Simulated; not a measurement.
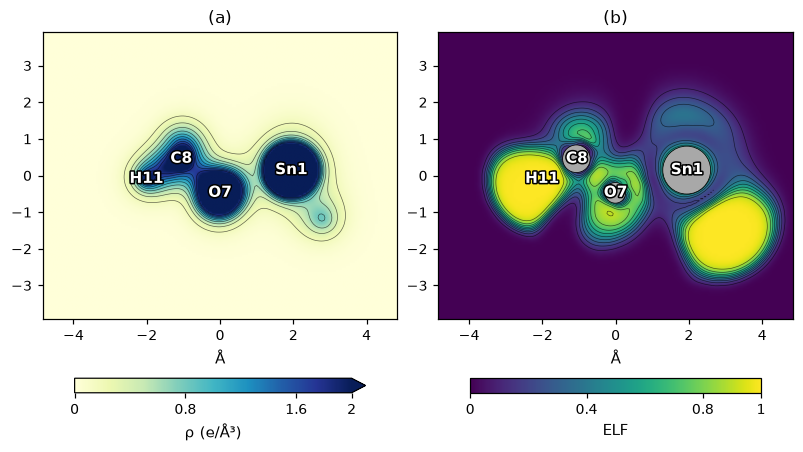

Figure 1: CH$_{6}$OSn···HF. (a) electron density; (b) electron localisation function on the plane of atoms Sn1, O7 and C8. Grey discs cover the atomic cores in the ELF map.

Core potentials replace the inner electrons of Sn.

Method: RKS B3LYP-D4/def2-SVP.

Input file:

```
crystal:
  periodic: [false, false, false]
  atoms:
    - { symbol: Sn, position_ang: [-0.564779, 1.165002, -0.842586] }
    - { symbol: F, position_ang: [-2.093508, -1.641071, -0.203356] }
    - { symbol: H, position_ang: [-1.310549, 0.654787, -2.290749] }
    - { symbol: H, position_ang: [-1.628318, 1.483378, 0.464221] }
    - { symbol: H, position_ang: [0.532034, 2.470872, -1.084981] }
    - { symbol: H, position_ang: [-1.199628, -1.808826, -0.294578] }
    - { symbol: O, position_ang: [0.593779, -0.440273, -0.349966] }
    - { symbol: C, position_ang: [1.265585, -0.454647, 0.885886] }
    - { symbol: H, position_ang: [0.578037, -0.39696, 1.75483] }
    - { symbol: H, position_ang: [2.000571, 0.369854, 0.985825] }
    - { symbol: H, position_ang: [1.826876, -1.402016, 0.975553] }
basis:
  gaussian: { orbitals: def2-SVP }
hamiltonian:
  xc: b3lyp
  dispersion: d4
relax:
  f_tol: 0.03
  max_steps: 50
output:
  orbitals: {}
```

Command:

```sh
dft run input.yaml --threads 2 --pin off --max-ram 3072MiB --backend cpu --events-out ev --progress --plain --runs-dir out
```

The fields are those of the relaxed geometry.

Describe what can be read from this map.

The plane passes through Sn, O, C and H nuclei. C–O (1.41 Å): ρ is about 2 e/Å³ halfway, with its minimum of 1.7 e/Å³ about 0.5 Å from C; the ELF peaks at about 0.90 between the atoms: a polar covalent bond. Sn–O (2.04 Å): ρ at the midpoint is about 0.62 e/Å³; the ELF peaks at about 0.85 in the valence shell of O, 0.6 Å from its nucleus, and drops to about 0.10 between the two atoms. C–H (1.10 Å): the density is about 2 e/Å³ at the midpoint; the ELF climbs to about 1 towards the hydrogen, as it does in any bond to H: a covalent bond by its length. The ELF also peaks beside O7, away from the bonds: lone-pair regions.

The B3LYP-D4/def2-SVP relaxation behind this (11 atoms in its input) took 45 s of wall time on 2 threads of Arm Neoverse V1, with a peak memory of 0.24 GiB. The host was shared, so the time is rough. The program was a development build.
